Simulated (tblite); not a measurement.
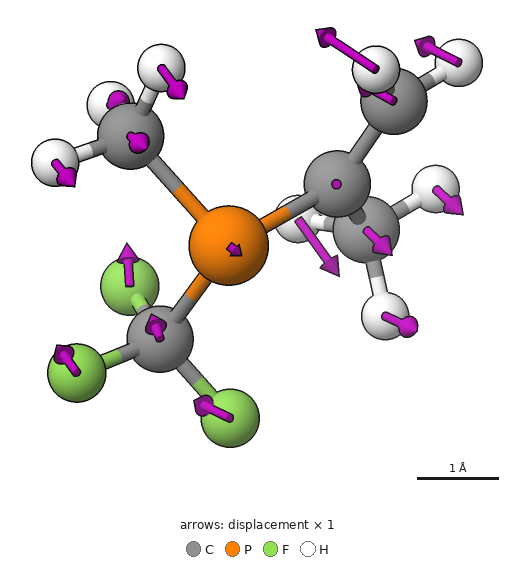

A relaxation of C5H8F3P. The starting structure is drawn; purple arrows show the displacements, at their true length. The two geometries are superimposed by the best rigid fit.

The picture is a ball-and-stick view, seen at a tilt.

Computed with GFN2-xTB geometry optimisation, gas phase (tblite). 

Q: Which element moves most?

A: Hydrogen: up to 1.18 Å, against 0.82 Å for fluorine.

Q: What did the optimiser do to the structure, and how much energy did it gain?

A: After 118 geometry steps the energy has fallen by 68.2 kJ/mol. An H atom moves most after the best rigid fit: 1.18 Å. By element the largest moves are H 1.18 Å, F 0.82 Å, C 0.74 Å, P 0.22 Å. Some distances before and after: C–P 1.766 → 1.897 Å, C–P 1.816 → 1.844 Å, C–C 1.347 → 1.326 Å, C–P 1.857 → 1.837 Å. Bond angles that change, for instance: C–P–C 106.7° → 96.1°, P–C–F 107.2° → 114.0°, C–C–P 121.2° → 114.5°. Groups turn about C–P by about 45°.

Timing: the GFN2-xTB geometry optimisation behind this (17 atoms in its input) took 0.81 s on one thread of Arm Neoverse V1, with a peak memory of 0.18 GiB. The host was shared with other jobs, which can slow a run.
